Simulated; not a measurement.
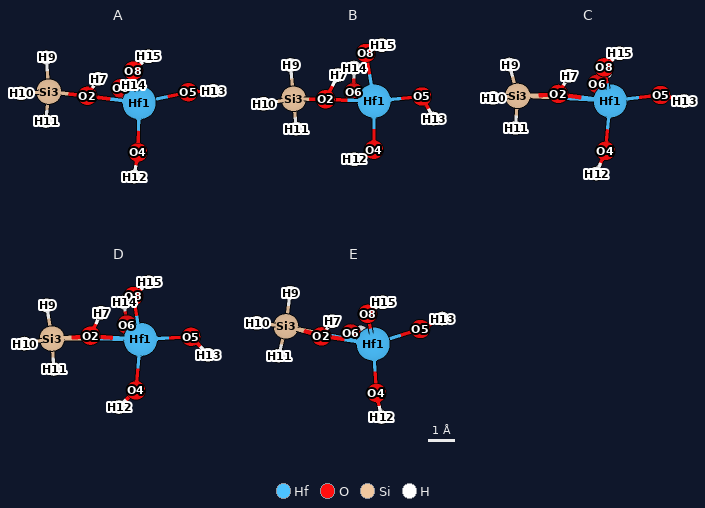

5 geometries from one constrained relaxation of HfSiH₈O₅, in shuffled order. The picture is a ball-and-stick view, seen from a free direction.

The reaction that was planned forms Hf1–O8, O2–H7 and breaks Hf1–O2, H7–O8 (atoms numbered from 1 in input order).

The calculation used an electronic-structure code, RKS PBE0-D4/def2-SVP. Set-up: held fixed: the distance between atoms 1 (Hf) and 8 (O), the distance between atoms 2 (O) and 7 (H), the distance between atoms 1 (Hf) and 2 (O), the distance between atoms 7 (H) and 8 (O), counting from 1; force threshold 0.04 eV/Å; at most 150 steps.

> Order the frames from highest to lowest energy.

B, D, C, A, E. They are steps 0, 3, 7, 13, 23, at +180.1 kJ/mol, +31.1 kJ/mol, +7.92 kJ/mol, +2.74 kJ/mol relative to the last. Over 21 accepted moves (23 points after the start) the energy falls by 180.1 kJ/mol. The largest force component left free by the constraints goes from 3.1 to 0.037 eV/Å. The line search rejected the trial steps at points 9, 18 of the run, counted from 0. The atom that moves furthest after the best rigid fit is H13 (1.74 Å). By element the largest moves are H 1.74 Å, O 1.30 Å, Si 0.57 Å, Hf 0.15 Å. Among the contacts that change: Hf1–Si3 3.105 → 3.452 Å, Hf1–H7 1.975 → 2.239 Å, Hf1–O6 1.890 → 1.999 Å, Hf1–O5 1.879 → 1.948 Å. Bond angles that change, for instance: Hf1–O5–H13 110.9° → 172.0°, Hf1–O4–H12 111.6° → 170.2°, O4–Hf1–O8 157.6° → 114.3°. Among other motions, groups turn about Hf1–O6 by about 95°.

Run time: the PBE0-D4/def2-SVP run behind this (15 atoms in its input) took 36 s on one NVIDIA H100 GPU, with 4 threads of AMD EPYC 7R13. Command: `dft run in.yaml --threads 4 --pin off --events-out ev --progress --plain --max-ram 46080MiB --backend cuda --devices 0, --max-vram 37GiB`. The host and GPU were shared with other jobs. The program was a development build.
